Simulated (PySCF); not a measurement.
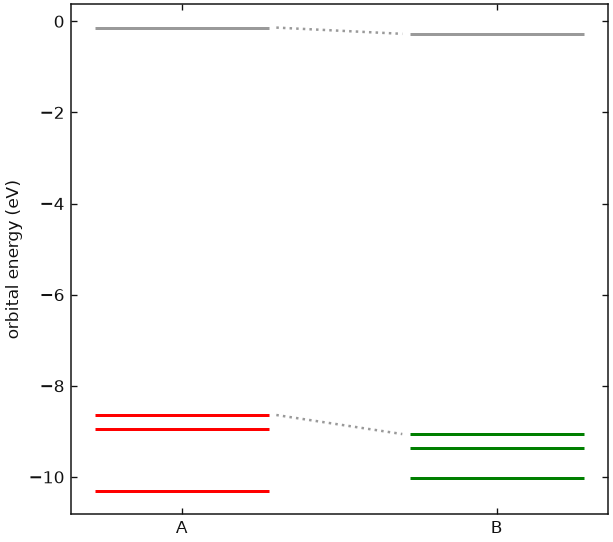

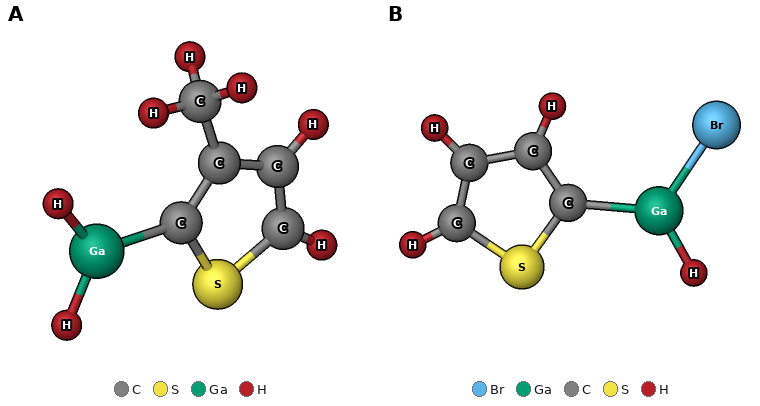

Related molecules: A is C₅H₇GaS, SMILES Cc1ccs[c]1[GaH2], singlet; B is C₄H₄BrGaS, SMILES [Br][GaH][c]1cccs1, singlet. Frontier orbital energies, ωB97X-D/def2-SVPD in PySCF, at a GFN2-xTB geometry (no frequency check); drawn are at most three filled levels and, in grey, the LUMO with any level within 0.03 eV of it; dotted lines join the HOMOs and the LUMOs.

What does the change do to the frontier levels?

Answer. From A to B the HOMO falls by 0.42 eV and the LUMO falls by 0.14 eV, so the separation goes from 8.50 to 8.78 eV.

Limits of at least one run: one conformer of a flexible molecule; spin-orbit coupling is left out, and with Br it can shift these levels and split any degenerate set; the tight-binding geometry is rougher than a DFT one and adds to the error.

Run times: two timed runs behind this (TDDFT wB97X-D/def2-SVPD; inputs of 11 to 14 atoms) took 26 s of wall time each, on one thread of AMD EPYC 9B45. The hosts were shared with other jobs, which can slow a run.
